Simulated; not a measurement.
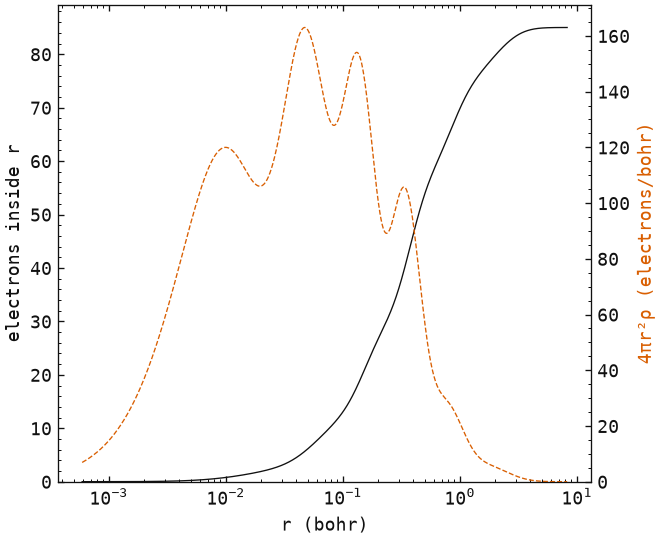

Figure 1. The number of electrons inside radius r (solid) and the radial density 4πr²ρ (dashed). The count levels off at 85 electrons. Half of them lie within 0.361 bohr, 90 % within 1.50 bohr and 99 % within 3.51 bohr. The radial density has minima at 0.0195, 0.0837 and 0.237 bohr, where the count stands at 1.9, 10.9 and 30.1; these part the shells that the density resolves.

# Atomic calculation for At

System: atomic astatine (At) in the configuration [Xe] 4f14 5d9 6s2 6p6 (high spin).
Method: scalar-relativistic Kohn-Sham, PBEsol, spin-polarised, spherical densities, finite nucleus (the in-house radial solver).

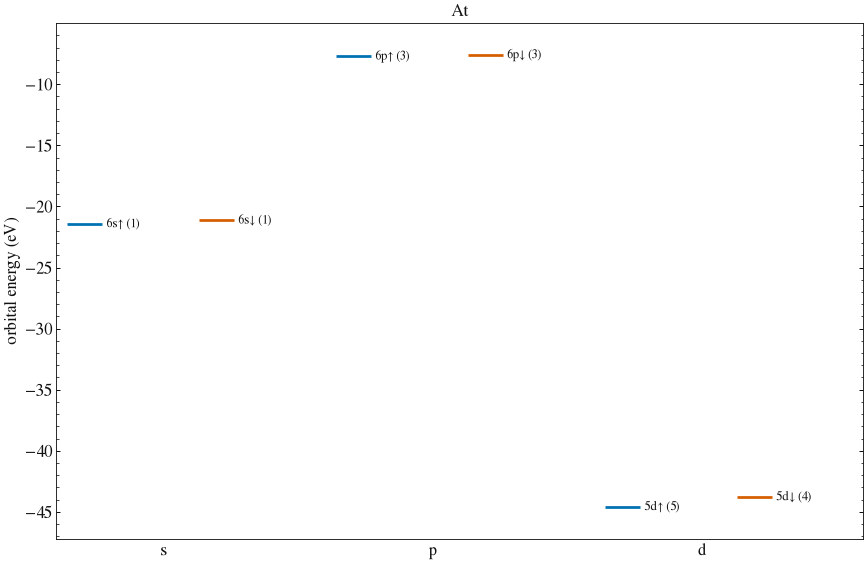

Figure 2. The outer levels are drawn by angular momentum (occupations in brackets, up spins at the left of each column and down spins at the right). The highest occupied level is 6p down at −7.61 eV. From the top down the occupied levels run 6p down (−7.61 eV), 6p up (−7.72 eV), 6s down (−21.1 eV), 6s up (−21.4 eV), 5d down (−43.8 eV), 5d up (−44.6 eV). The largest exchange splitting (down less up) among the shells drawn in both spins is that of 5d, 0.811 eV. The open 5d shell lies under a filled one.

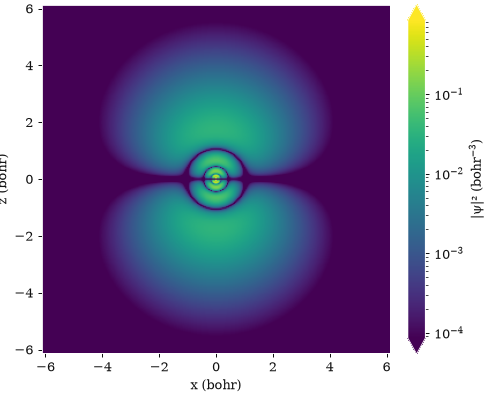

Figure 3. The 6p(z) orbital of up spin. In the xz plane through the nucleus, the colour gives |ψ|² on a logarithmic scale. The radial function comes from the spherical calculation and is multiplied by a real spherical harmonic; the overall sign is chosen so that the largest lobe of P(r) is positive; at the scalar-relativistic level it is the large component. It has the nodal plane xy and 4 radial nodes, at r = 0.0661, 0.189, 0.444 and 1.06 bohr; only the outer 2 can be made out at this scale. The outermost maximum of P² lies at 2.09 bohr, ⟨r⟩ = 2.50 bohr, 90 % of the charge lies within 3.72 bohr, and the eigenvalue is −7.72 eV, with 3 electrons in the shell for this spin.

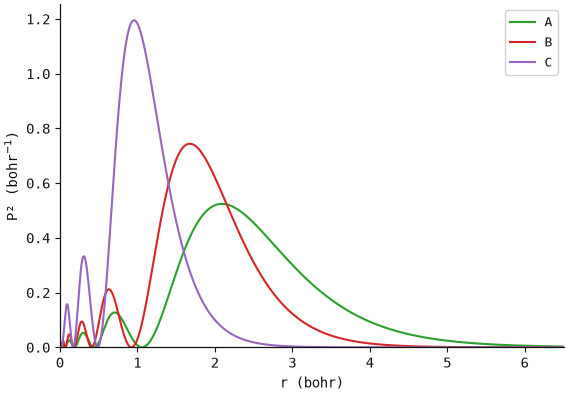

Figure 4. The radial probability densities P² of 6s up, 6p up and 5d up. A is 6p up; B is 6s up; C is 5d up. 5d up: outer maximum at 0.958 bohr, ⟨r⟩ = 1.10 bohr, 2 nodes, eigenvalue −44.6 eV; 6s up: outer maximum at 1.68 bohr, ⟨r⟩ = 1.90 bohr, 5 nodes, eigenvalue −21.4 eV; 6p up: outer maximum at 2.09 bohr, ⟨r⟩ = 2.50 bohr, 4 nodes, eigenvalue −7.72 eV. The innermost lobes are too small to be seen at this scale.

These pictures come from the run below.

### Input file
```
Z 85
configuration [Xe] 4f14 5d9 6s2 6p6
relativity scalar-relativistic
functional pbe_sol,pbe_sol
spin polarised
nucleus finite rms 5.5391 fm
c 137.035999084
```

Energies in input and log are in hartree, lengths in bohr (the nuclear radius in fm).

### Output
```
1s      1   1.0000       -3521.74884675
2s      1   1.0000        -638.75271146
2p      1   3.0000        -543.61703200
3s      1   1.0000        -156.03501013
3p      1   3.0000        -129.03026042
3d      1   5.0000        -102.66975435
4s      1   1.0000         -36.91996499
4p      1   3.0000         -28.07023196
4d      1   5.0000         -18.19781870
4f      1   7.0000          -7.39404589
5s      1   1.0000          -7.07854356
5p      1   3.0000          -4.50964795
5d      1   5.0000          -1.63912561
6s      1   1.0000          -0.78782845
6p      1   3.0000          -0.28377060
1s      2   1.0000       -3521.74869057
2s      2   1.0000        -638.74768856
2p      2   3.0000        -543.61277293
3s      2   1.0000        -156.03263501
3p      2   3.0000        -129.02769092
3d      2   5.0000        -102.66586269
4s      2   1.0000         -36.91504996
4p      2   3.0000         -28.06552228
4d      2   5.0000         -18.19232766
4f      2   7.0000          -7.38753760
5s      2   1.0000          -7.05264057
5p      2   3.0000          -4.48001007
5d      2   4.0000          -1.60932617
6s      2   1.0000          -0.77698423
6p      2   3.0000          -0.27954741
Etot -22852.744715568482
Ekin 26086.917589527922
Encl -57233.9109752058
Eh 8699.027112786054
Exc -404.7784426766598
err 1.1248948101926069e-08
it 14
```

### Key numbers

- outcome: converged
- total energy: −22852.7447 hartree
- kinetic energy: 26086.9176 hartree
- electron–nucleus energy: −57233.9110 hartree
- Hartree energy: 8699.0271 hartree
- exchange–correlation energy: −404.778443 hartree
- radius at density 0.001 e/bohr³: 4.60 bohr
- SCF iterations: 14
- hardware: 1 CPU thread, shared host

The run behind this took 0.27 s (wall time) on one thread (processor not recorded).
